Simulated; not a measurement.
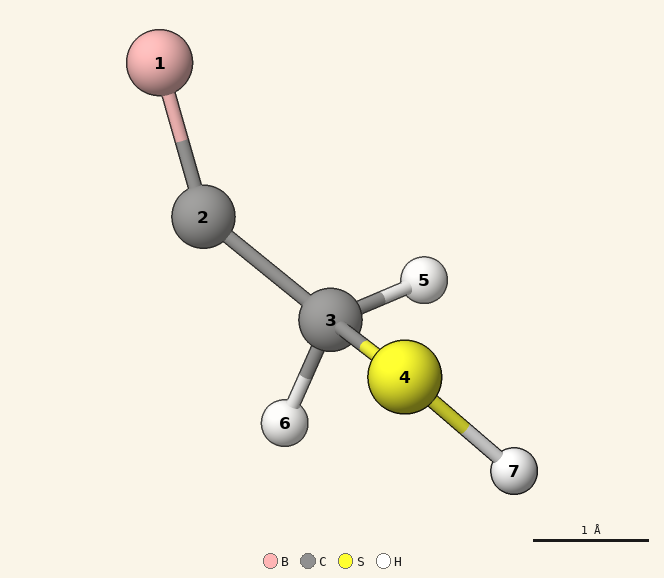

The view is orthographic, and the bar gives the scale. The geometry was computed by an optimisation with PBE0-D4/def2-TZVP. No frequency run is at hand to confirm it as a minimum.

Give an XYZ file in the frame of the picture: x to the right, y up, z towards the viewer, origin at the mean of the atomic positions.

```xyz
7
C2H3BS
B   -1.50   2.13  -0.11
C   -1.12   0.79  -0.24
C   -0.01  -0.11  -0.26
S    0.64  -0.61   1.37
H    0.81   0.24  -0.90
H   -0.41  -1.01  -0.76
H    1.59  -1.43   0.90
```

The PBE0-D4/def2-TZVP run behind this (7 atoms in its input) needed 26 s of wall time on 2 threads of Arm Neoverse V2. The host was shared, so the time is rough. The program was a development build.
